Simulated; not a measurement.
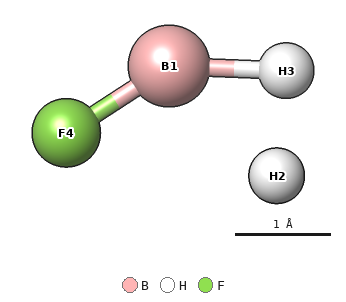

**Figure 1.** The structure as given in the input (ball-and-stick view, seen on its broad side; atoms are numbered from 1 in the order of the input).

Molecular dynamics of BH2F (part 1 of 3)

System: BH2F.
Method: RKS PBE0-D4/def2-SVP.

It belongs to a series of runs on one base structure; here: dynamics from the highest image of the converged band. Figures and captions count atoms from 1; the log counts them from 0 in places.

Input
```yaml
crystal:
  periodic: [false, false, false]
  atoms:
    - { symbol: B, position_ang: [0.236285, -0.00332, -0.417636] }
    - { symbol: H, position_ang: [0.638217, 0.005165, 1.156817] }
    - { symbol: H, position_ang: [1.279955, -0.002442, 0.238972] }
    - { symbol: F, position_ang: [-1.054559, 0.000597, -0.343052] }
basis:
  gaussian: { orbitals: def2-SVP }
hamiltonian:
  xc: pbe0
  dispersion: d4
md:
  timestep: 0.5
  n_steps: 200
  ensemble: nve
  temperature: 100.0
  initial_velocities: maxwell_boltzmann
  seed: 7296
```

Launch command:
```bash
dft run input.yaml --threads 1 --pin off --max-ram 2048MiB --backend cpu --events-out ev --progress --plain --runs-dir out
```

Log
```
Engine: dft, x86_64-unknown-linux-gnu
Functional definition: PBE0
  parameter a = 0.25
  parameter kappa = 0.804
  parameter beta = 0.06672455060314922
  exchange = (1 - a)*pbe_x(kappa = kappa, mu = beta*pi^2/3) + a*exact_x
  correlation = pbe_c(beta = beta)
416 factors; integrals over basis functions are off by at most 3.5e-4 eV
mean field evaluation 1: about -3415.3514 eV, gradient 1.9e1 eV
mean field evaluation 2: about -3414.9102 eV, gradient 2.7e1 eV
mean field evaluation 4: about -3415.9480 eV, gradient 3.1e-1 eV
mean field evaluation 8: about -3415.9491 eV, gradient 5.3e-2 eV
mean field -3415.94907959 eV, -125.5338132615 hartree, gradient 1.8e-5 eV, S^2 0.000000; 0 other end points of the search recorded, 0 dependent functions left out
the calculation of the forces begins
reference -3415.94909929 eV, -125.5338139854 hartree; 8, 8 occupied and 30, 30 virtual orbitals, 416 factors
md step     0: t =     0.00 fs  T =   100.0 K  F+E_penalty+E_count = -3415.97372924 eV  E_kin = 0.025852 eV  conserved = -3415.94787724 eV  (22 SCF iters)
these checks for a lower state are left out or cut short: starts, cluster_reference, orbital_swaps, neighbouring_geometries, increment
416 factors; integrals over basis functions are off by at most 3.4e-4 eV
mean field evaluation 16: about -3415.9482 eV, gradient 3.0e-1 eV
mean field -3415.94853044 eV, -125.5337930807 hartree, gradient 1.2e-5 eV, S^2 0.000000; 0 other end points of the search recorded, 0 dependent functions left out
the calculation of the forces begins
reference -3415.94855019 eV, -125.5337938062 hartree; 8, 8 occupied and 30, 30 virtual orbitals, 416 factors
md step     1: t =     0.50 fs  T =    98.0 K  F+E_penalty+E_count = -3415.97319564 eV  E_kin = 0.025325 eV  conserved = -3415.94787042 eV  (21 SCF iters)
[... from here on the SCF iterations and repeated set-up lines of each step are left out, up to the last step ...]
md step     2: t =     1.00 fs  T =    91.7 K  F+E_penalty+E_count = -3415.97154011 eV  E_kin = 0.023695 eV  conserved = -3415.94784511 eV  (21 SCF iters)
md step     3: t =     1.50 fs  T =    82.6 K  F+E_penalty+E_count = -3415.96916816 eV  E_kin = 0.021362 eV  conserved = -3415.94780653 eV  (21 SCF iters)
md step     4: t =     2.00 fs  T =    73.2 K  F+E_penalty+E_count = -3415.96669130 eV  E_kin = 0.018928 eV  conserved = -3415.94776369 eV  (21 SCF iters)
md step     5: t =     2.50 fs  T =    66.0 K  F+E_penalty+E_count = -3415.96478580 eV  E_kin = 0.017059 eV  conserved = -3415.94772691 eV  (21 SCF iters)
md step     6: t =     3.00 fs  T =    63.2 K  F+E_penalty+E_count = -3415.96403180 eV  E_kin = 0.016327 eV  conserved = -3415.94770459 eV  (21 SCF iters)
md step     7: t =     3.50 fs  T =    66.1 K  F+E_penalty+E_count = -3415.96478325 eV  E_kin = 0.017083 eV  conserved = -3415.94770021 eV  (21 SCF iters)
md step     8: t =     4.00 fs  T =    75.1 K  F+E_penalty+E_count = -3415.96711347 eV  E_kin = 0.019402 eV  conserved = -3415.94771102 eV  (21 SCF iters)
md step     9: t =     4.50 fs  T =    89.5 K  F+E_penalty+E_count = -3415.97085663 eV  E_kin = 0.023128 eV  conserved = -3415.94772890 eV  (22 SCF iters)
md step    10: t =     5.00 fs  T =   108.3 K  F+E_penalty+E_count = -3415.97573203 eV  E_kin = 0.027989 eV  conserved = -3415.94774303 eV  (22 SCF iters)
md step    11: t =     5.50 fs  T =   130.6 K  F+E_penalty+E_count = -3415.98151157 eV  E_kin = 0.033768 eV  conserved = -3415.94774307 eV  (22 SCF iters)
md step    12: t =     6.00 fs  T =   156.5 K  F+E_penalty+E_count = -3415.98818145 eV  E_kin = 0.040460 eV  conserved = -3415.94772164 eV  (24 SCF iters)
md step    13: t =     6.50 fs  T =   187.2 K  F+E_penalty+E_count = -3415.99605932 eV  E_kin = 0.048383 eV  conserved = -3415.94767583 eV  (25 SCF iters)
md step    14: t =     7.00 fs  T =   225.3 K  F+E_penalty+E_count = -3416.00584658 eV  E_kin = 0.058240 eV  conserved = -3415.94760662 eV  (25 SCF iters)
md step    15: t =     7.50 fs  T =   275.0 K  F+E_penalty+E_count = -3416.01861839 eV  E_kin = 0.071100 eV  conserved = -3415.94751842 eV  (25 SCF iters)
md step    16: t =     8.00 fs  T =   341.7 K  F+E_penalty+E_count = -3416.03576180 eV  E_kin = 0.088343 eV  conserved = -3415.94741837 eV  (25 SCF iters)
md step    17: t =     8.50 fs  T =   431.5 K  F+E_penalty+E_count = -3416.05887298 eV  E_kin = 0.111556 eV  conserved = -3415.94731667 eV  (25 SCF iters)
md step    18: t =     9.00 fs  T =   550.8 K  F+E_penalty+E_count = -3416.08961110 eV  E_kin = 0.142383 eV  conserved = -3415.94722838 eV  (25 SCF iters)
md step    19: t =     9.50 fs  T =   705.2 K  F+E_penalty+E_count = -3416.12948502 eV  E_kin = 0.182308 eV  conserved = -3415.94717693 eV  (23 SCF iters)
md step    20: t =    10.00 fs  T =   898.7 K  F+E_penalty+E_count = -3416.17952495 eV  E_kin = 0.232327 eV  conserved = -3415.94719820 eV  (25 SCF iters, 3 dispersion substeps)
md step    21: t =    10.50 fs  T =  1131.2 K  F+E_penalty+E_count = -3416.23977286 eV  E_kin = 0.292431 eV  conserved = -3415.94734173 eV  (25 SCF iters, 3 dispersion substeps)
md step    22: t =    11.00 fs  T =  1395.7 K  F+E_penalty+E_count = -3416.30847173 eV  E_kin = 0.360809 eV  conserved = -3415.94766305 eV  (25 SCF iters, 3 dispersion substeps)
md step    23: t =    11.50 fs  T =  1674.4 K  F+E_penalty+E_count = -3416.38100659 eV  E_kin = 0.432876 eV  conserved = -3415.94813077 eV  (25 SCF iters, 3 dispersion substeps)
md step    24: t =    12.00 fs  T =  1949.1 K  F+E_penalty+E_count = -3416.45250666 eV  E_kin = 0.503872 eV  conserved = -3415.94863469 eV  (25 SCF iters, 3 dispersion substeps)
md step    25: t =    12.50 fs  T =  2203.1 K  F+E_penalty+E_count = -3416.51851220 eV  E_kin = 0.569553 eV  conserved = -3415.94895914 eV  (25 SCF iters, 3 dispersion substeps)
md step    26: t =    13.00 fs  T =  2426.6 K  F+E_penalty+E_count = -3416.57603714 eV  E_kin = 0.627331 eV  conserved = -3415.94870619 eV  (25 SCF iters, 3 dispersion substeps)
md step    27: t =    13.50 fs  T =  2642.5 K  F+E_penalty+E_count = -3416.63099152 eV  E_kin = 0.683128 eV  conserved = -3415.94786327 eV  (24 SCF iters, 3 dispersion substeps)
md step    28: t =    14.00 fs  T =  2901.2 K  F+E_penalty+E_count = -3416.69715379 eV  E_kin = 0.750020 eV  conserved = -3415.94713333 eV  (23 SCF iters, 3 dispersion substeps)
md step    29: t =    14.50 fs  T =  3241.3 K  F+E_penalty+E_count = -3416.78535066 eV  E_kin = 0.837937 eV  conserved = -3415.94741342 eV  (23 SCF iters, 3 dispersion substeps)
md step    30: t =    15.00 fs  T =  3645.4 K  F+E_penalty+E_count = -3416.89104940 eV  E_kin = 0.942400 eV  conserved = -3415.94864908 eV  (23 SCF iters, 3 dispersion substeps)
md step    31: t =    15.50 fs  T =  4044.4 K  F+E_penalty+E_count = -3416.99540832 eV  E_kin = 1.045561 eV  conserved = -3415.94984695 eV  (24 SCF iters, 3 dispersion substeps)
md step    32: t =    16.00 fs  T =  4368.1 K  F+E_penalty+E_count = -3417.07948420 eV  E_kin = 1.129240 eV  conserved = -3415.95024465 eV  (24 SCF iters, 3 dispersion substeps)
md step    33: t =    16.50 fs  T =  4587.8 K  F+E_penalty+E_count = -3417.13590214 eV  E_kin = 1.186047 eV  conserved = -3415.94985466 eV  (24 SCF iters, 3 dispersion substeps)
md step    34: t =    17.00 fs  T =  4721.2 K  F+E_penalty+E_count = -3417.16963121 eV  E_kin = 1.220533 eV  conserved = -3415.94909786 eV  (24 SCF iters, 3 dispersion substeps)
md step    35: t =    17.50 fs  T =  4809.6 K  F+E_penalty+E_count = -3417.19174332 eV  E_kin = 1.243383 eV  conserved = -3415.94836070 eV  (24 SCF iters, 3 dispersion substeps)
md step    36: t =    18.00 fs  T =  4893.5 K  F+E_penalty+E_count = -3417.21286784 eV  E_kin = 1.265071 eV  conserved = -3415.94779713 eV  (23 SCF iters, 3 dispersion substeps)
md step    37: t =    18.50 fs  T =  5003.8 K  F+E_penalty+E_count = -3417.24109524 eV  E_kin = 1.293592 eV  conserved = -3415.94750277 eV  (23 SCF iters, 3 dispersion substeps)
md step    38: t =    19.00 fs  T =  5157.0 K  F+E_penalty+E_count = -3417.28076296 eV  E_kin = 1.333195 eV  conserved = -3415.94756806 eV  (23 SCF iters, 3 dispersion substeps)
md step    39: t =    19.50 fs  T =  5349.4 K  F+E_penalty+E_count = -3417.33095973 eV  E_kin = 1.382925 eV  conserved = -3415.94803435 eV  (22 SCF iters, 3 dispersion substeps)
md step    40: t =    20.00 fs  T =  5554.7 K  F+E_penalty+E_count = -3417.38494399 eV  E_kin = 1.436009 eV  conserved = -3415.94893478 eV  (23 SCF iters, 3 dispersion substeps)
md step    41: t =    20.50 fs  T =  5721.6 K  F+E_penalty+E_count = -3417.42916038 eV  E_kin = 1.479154 eV  conserved = -3415.95000634 eV  (23 SCF iters, 3 dispersion substeps)
md step    42: t =    21.00 fs  T =  5792.6 K  F+E_penalty+E_count = -3417.44801646 eV  E_kin = 1.497508 eV  conserved = -3415.95050889 eV  (23 SCF iters, 3 dispersion substeps)
md step    43: t =    21.50 fs  T =  5749.3 K  F+E_penalty+E_count = -3417.43591762 eV  E_kin = 1.486313 eV  conserved = -3415.94960458 eV  (23 SCF iters, 3 dispersion substeps)
md step    44: t =    22.00 fs  T =  5651.6 K  F+E_penalty+E_count = -3417.40855739 eV  E_kin = 1.461056 eV  conserved = -3415.94750144 eV  (22 SCF iters, 3 dispersion substeps)
md step    45: t =    22.50 fs  T =  5614.7 K  F+E_penalty+E_count = -3417.39769061 eV  E_kin = 1.451520 eV  conserved = -3415.94617036 eV  (24 SCF iters, 3 dispersion substeps)
md step    46: t =    23.00 fs  T =  5706.7 K  F+E_penalty+E_count = -3417.42248830 eV  E_kin = 1.475299 eV  conserved = -3415.94718895 eV  (24 SCF iters, 3 dispersion substeps)
md step    47: t =    23.50 fs  T =  5874.9 K  F+E_penalty+E_count = -3417.46810522 eV  E_kin = 1.518776 eV  conserved = -3415.94932967 eV  (24 SCF iters, 3 dispersion substeps)
md step    48: t =    24.00 fs  T =  6003.1 K  F+E_penalty+E_count = -3417.50238427 eV  E_kin = 1.551932 eV  conserved = -3415.95045228 eV  (24 SCF iters, 3 dispersion substeps)
md step    49: t =    24.50 fs  T =  6020.8 K  F+E_penalty+E_count = -3417.50656233 eV  E_kin = 1.556506 eV  conserved = -3415.95005588 eV  (24 SCF iters, 3 dispersion substeps)
md step    50: t =    25.00 fs  T =  5940.5 K  F+E_penalty+E_count = -3417.48463261 eV  E_kin = 1.535735 eV  conserved = -3415.94889809 eV  (24 SCF iters, 3 dispersion substeps)
md step    51: t =    25.50 fs  T =  5824.0 K  F+E_penalty+E_count = -3417.45340095 eV  E_kin = 1.505621 eV  conserved = -3415.94777962 eV  (24 SCF iters, 3 dispersion substeps)
md step    52: t =    26.00 fs  T =  5735.7 K  F+E_penalty+E_count = -3417.42988636 eV  E_kin = 1.482799 eV  conserved = -3415.94708759 eV  (24 SCF iters, 3 dispersion substeps)
md step    53: t =    26.50 fs  T =  5716.1 K  F+E_penalty+E_count = -3417.42462004 eV  E_kin = 1.477715 eV  conserved = -3415.94690524 eV  (24 SCF iters, 3 dispersion substeps)
md step    54: t =    27.00 fs  T =  5775.7 K  F+E_penalty+E_count = -3417.44037381 eV  E_kin = 1.493122 eV  conserved = -3415.94725197 eV  (24 SCF iters, 3 dispersion substeps)
md step    55: t =    27.50 fs  T =  5894.3 K  F+E_penalty+E_count = -3417.47190563 eV  E_kin = 1.523782 eV  conserved = -3415.94812316 eV  (24 SCF iters, 3 dispersion substeps)
md step    56: t =    28.00 fs  T =  6020.8 K  F+E_penalty+E_count = -3417.50584423 eV  E_kin = 1.556487 eV  conserved = -3415.94935732 eV  (23 SCF iters, 3 dispersion substeps)
md step    57: t =    28.50 fs  T =  6085.5 K  F+E_penalty+E_count = -3417.52357930 eV  E_kin = 1.573211 eV  conserved = -3415.95036855 eV  (23 SCF iters, 3 dispersion substeps)
md step    58: t =    29.00 fs  T =  6038.1 K  F+E_penalty+E_count = -3417.51117919 eV  E_kin = 1.560969 eV  conserved = -3415.95021023 eV  (22 SCF iters, 3 dispersion substeps)
md step    59: t =    29.50 fs  T =  5898.9 K  F+E_penalty+E_count = -3417.47340111 eV  E_kin = 1.524989 eV  conserved = -3415.94841227 eV  (23 SCF iters, 3 dispersion substeps)
md step    60: t =    30.00 fs  T =  5772.3 K  F+E_penalty+E_count = -3417.43856497 eV  E_kin = 1.492253 eV  conserved = -3415.94631156 eV  (24 SCF iters, 3 dispersion substeps)
md step    61: t =    30.50 fs  T =  5768.6 K  F+E_penalty+E_count = -3417.43756233 eV  E_kin = 1.491295 eV  conserved = -3415.94626729 eV  (23 SCF iters, 3 dispersion substeps)
md step    62: t =    31.00 fs  T =  5890.0 K  F+E_penalty+E_count = -3417.47103037 eV  E_kin = 1.522695 eV  conserved = -3415.94833523 eV  (24 SCF iters, 3 dispersion substeps)
md step    63: t =    31.50 fs  T =  6028.3 K  F+E_penalty+E_count = -3417.50860268 eV  E_kin = 1.558427 eV  conserved = -3415.95017570 eV  (24 SCF iters, 3 dispersion substeps)
md step    64: t =    32.00 fs  T =  6076.9 K  F+E_penalty+E_count = -3417.52138704 eV  E_kin = 1.571003 eV  conserved = -3415.95038414 eV  (24 SCF iters, 3 dispersion substeps)
md step    65: t =    32.50 fs  T =  6012.9 K  F+E_penalty+E_count = -3417.50384694 eV  E_kin = 1.554454 eV  conserved = -3415.94939307 eV  (23 SCF iters, 3 dispersion substeps)
md step    66: t =    33.00 fs  T =  5885.0 K  F+E_penalty+E_count = -3417.46954035 eV  E_kin = 1.521397 eV  conserved = -3415.94814348 eV  (23 SCF iters, 3 dispersion substeps)
md step    67: t =    33.50 fs  T =  5763.7 K  F+E_penalty+E_count = -3417.43727370 eV  E_kin = 1.490044 eV  conserved = -3415.94722968 eV  (23 SCF iters, 3 dispersion substeps)
md step    68: t =    34.00 fs  T =  5703.0 K  F+E_penalty+E_count = -3417.42117446 eV  E_kin = 1.474330 eV  conserved = -3415.94684487 eV  (23 SCF iters, 3 dispersion substeps)
md step    69: t =    34.50 fs  T =  5725.7 K  F+E_penalty+E_count = -3417.42722939 eV  E_kin = 1.480208 eV  conserved = -3415.94702110 eV  (23 SCF iters, 3 dispersion substeps)
md step    70: t =    35.00 fs  T =  5821.6 K  F+E_penalty+E_count = -3417.45274356 eV  E_kin = 1.504993 eV  conserved = -3415.94775093 eV  (25 SCF iters, 3 dispersion substeps)
md step    71: t =    35.50 fs  T =  5947.2 K  F+E_penalty+E_count = -3417.48640222 eV  E_kin = 1.537474 eV  conserved = -3415.94892857 eV  (25 SCF iters, 3 dispersion substeps)
md step    72: t =    36.00 fs  T =  6034.7 K  F+E_penalty+E_count = -3417.51021481 eV  E_kin = 1.560095 eV  conserved = -3415.95011991 eV  (24 SCF iters, 3 dispersion substeps)
md step    73: t =    36.50 fs  T =  6021.3 K  F+E_penalty+E_count = -3417.50707406 eV  E_kin = 1.556617 eV  conserved = -3415.95045735 eV  (25 SCF iters, 3 dispersion substeps)
md step    74: t =    37.00 fs  T =  5898.9 K  F+E_penalty+E_count = -3417.47414743 eV  E_kin = 1.524991 eV  conserved = -3415.94915662 eV  (24 SCF iters, 3 dispersion substeps)
md step    75: t =    37.50 fs  T =  5748.4 K  F+E_penalty+E_count = -3417.43295068 eV  E_kin = 1.486079 eV  conserved = -3415.94687181 eV  (25 SCF iters, 3 dispersion substeps)
md step    76: t =    38.00 fs  T =  5692.7 K  F+E_penalty+E_count = -3417.41763142 eV  E_kin = 1.471668 eV  conserved = -3415.94596333 eV  (25 SCF iters, 3 dispersion substeps)
md step    77: t =    38.50 fs  T =  5778.2 K  F+E_penalty+E_count = -3417.44131821 eV  E_kin = 1.493772 eV  conserved = -3415.94754630 eV  (21 SCF iters, 3 dispersion substeps)
md step    78: t =    39.00 fs  T =  5923.3 K  F+E_penalty+E_count = -3417.48102239 eV  E_kin = 1.531294 eV  conserved = -3415.94972815 eV  (24 SCF iters, 3 dispersion substeps)
md step    79: t =    39.50 fs  T =  6007.2 K  F+E_penalty+E_count = -3417.50348815 eV  E_kin = 1.552993 eV  conserved = -3415.95049550 eV  (24 SCF iters, 3 dispersion substeps)
md step    80: t =    40.00 fs  T =  5976.6 K  F+E_penalty+E_count = -3417.49485379 eV  E_kin = 1.545067 eV  conserved = -3415.94978654 eV  (24 SCF iters, 3 dispersion substeps)
md step    81: t =    40.50 fs  T =  5861.7 K  F+E_penalty+E_count = -3417.46389317 eV  E_kin = 1.515370 eV  conserved = -3415.94852344 eV  (24 SCF iters, 3 dispersion substeps)
md step    82: t =    41.00 fs  T =  5731.7 K  F+E_penalty+E_count = -3417.42921921 eV  E_kin = 1.481770 eV  conserved = -3415.94744883 eV  (24 SCF iters, 3 dispersion substeps)
md step    83: t =    41.50 fs  T =  5649.6 K  F+E_penalty+E_count = -3417.40741064 eV  E_kin = 1.460533 eV  conserved = -3415.94687721 eV  (24 SCF iters, 3 dispersion substeps)
md step    84: t =    42.00 fs  T =  5649.6 K  F+E_penalty+E_count = -3417.40742660 eV  E_kin = 1.460547 eV  conserved = -3415.94687989 eV  (24 SCF iters, 3 dispersion substeps)
md step    85: t =    42.50 fs  T =  5731.8 K  F+E_penalty+E_count = -3417.42923823 eV  E_kin = 1.481780 eV  conserved = -3415.94745779 eV  (23 SCF iters, 3 dispersion substeps)
md step    86: t =    43.00 fs  T =  5861.3 K  F+E_penalty+E_count = -3417.46379228 eV  E_kin = 1.515253 eV  conserved = -3415.94853890 eV  (24 SCF iters, 3 dispersion substeps)
md step    87: t =    43.50 fs  T =  5974.8 K  F+E_penalty+E_count = -3417.49439648 eV  E_kin = 1.544593 eV  conserved = -3415.94980305 eV  (24 SCF iters, 3 dispersion substeps)
md step    88: t =    44.00 fs  T =  6003.1 K  F+E_penalty+E_count = -3417.50243027 eV  E_kin = 1.551928 eV  conserved = -3415.95050188 eV  (24 SCF iters, 3 dispersion substeps)
md step    89: t =    44.50 fs  T =  5916.7 K  F+E_penalty+E_count = -3417.47929496 eV  E_kin = 1.529581 eV  conserved = -3415.94971383 eV  (24 SCF iters, 3 dispersion substeps)
md step    90: t =    45.00 fs  T =  5769.9 K  F+E_penalty+E_count = -3417.43915528 eV  E_kin = 1.491634 eV  conserved = -3415.94752167 eV  (24 SCF iters, 3 dispersion substeps)
md step    91: t =    45.50 fs  T =  5684.0 K  F+E_penalty+E_count = -3417.41539315 eV  E_kin = 1.469433 eV  conserved = -3415.94595967 eV  (24 SCF iters, 3 dispersion substeps)
md step    92: t =    46.00 fs  T =  5739.5 K  F+E_penalty+E_count = -3417.43068262 eV  E_kin = 1.483784 eV  conserved = -3415.94689891 eV  (24 SCF iters, 3 dispersion substeps)
md step    93: t =    46.50 fs  T =  5888.4 K  F+E_penalty+E_count = -3417.47144496 eV  E_kin = 1.522258 eV  conserved = -3415.94918687 eV  (24 SCF iters, 3 dispersion substeps)
md step    94: t =    47.00 fs  T =  6007.2 K  F+E_penalty+E_count = -3417.50345831 eV  E_kin = 1.552991 eV  conserved = -3415.95046683 eV  (25 SCF iters, 3 dispersion substeps)
md step    95: t =    47.50 fs  T =  6016.4 K  F+E_penalty+E_count = -3417.50548222 eV  E_kin = 1.555371 eV  conserved = -3415.95011104 eV  (21 SCF iters, 3 dispersion substeps)
md step    96: t =    48.00 fs  T =  5924.9 K  F+E_penalty+E_count = -3417.48060554 eV  E_kin = 1.531693 eV  conserved = -3415.94891286 eV  (24 SCF iters, 3 dispersion substeps)
md step    97: t =    48.50 fs  T =  5795.6 K  F+E_penalty+E_count = -3417.44601180 eV  E_kin = 1.498283 eV  conserved = -3415.94772904 eV  (25 SCF iters, 3 dispersion substeps)
md step    98: t =    49.00 fs  T =  5697.1 K  F+E_penalty+E_count = -3417.41979738 eV  E_kin = 1.472806 eV  conserved = -3415.94699183 eV  (25 SCF iters, 3 dispersion substeps)
md step    99: t =    49.50 fs  T =  5673.4 K  F+E_penalty+E_count = -3417.41350480 eV  E_kin = 1.466681 eV  conserved = -3415.94682406 eV  (25 SCF iters, 3 dispersion substeps)
md step   100: t =    50.00 fs  T =  5734.7 K  F+E_penalty+E_count = -3417.42977389 eV  E_kin = 1.482533 eV  conserved = -3415.94724049 eV  (24 SCF iters, 3 dispersion substeps)
md step   101: t =    50.50 fs  T =  5855.8 K  F+E_penalty+E_count = -3417.46203787 eV  E_kin = 1.513841 eV  conserved = -3415.94819684 eV  (24 SCF iters, 3 dispersion substeps)
md step   102: t =    51.00 fs  T =  5980.0 K  F+E_penalty+E_count = -3417.49540826 eV  E_kin = 1.545944 eV  conserved = -3415.94946411 eV  (24 SCF iters, 3 dispersion substeps)
md step   103: t =    51.50 fs  T =  6036.1 K  F+E_penalty+E_count = -3417.51088138 eV  E_kin = 1.560462 eV  conserved = -3415.95041930 eV  (24 SCF iters, 3 dispersion substeps)
md step   104: t =    52.00 fs  T =  5978.2 K  F+E_penalty+E_count = -3417.49559269 eV  E_kin = 1.545478 eV  conserved = -3415.95011502 eV  (24 SCF iters, 3 dispersion substeps)
md step   105: t =    52.50 fs  T =  5834.7 K  F+E_penalty+E_count = -3417.45656457 eV  E_kin = 1.508374 eV  conserved = -3415.94819035 eV  (24 SCF iters, 3 dispersion substeps)
```

Run time: the PBE0-D4/def2-SVP dynamics run behind this (4 atoms in its input) took 43 s of wall time on one thread of Intel Xeon 6975P-C (Granite Rapids), with a peak memory of 0.094 GiB. The host was shared, and the program was a development build.
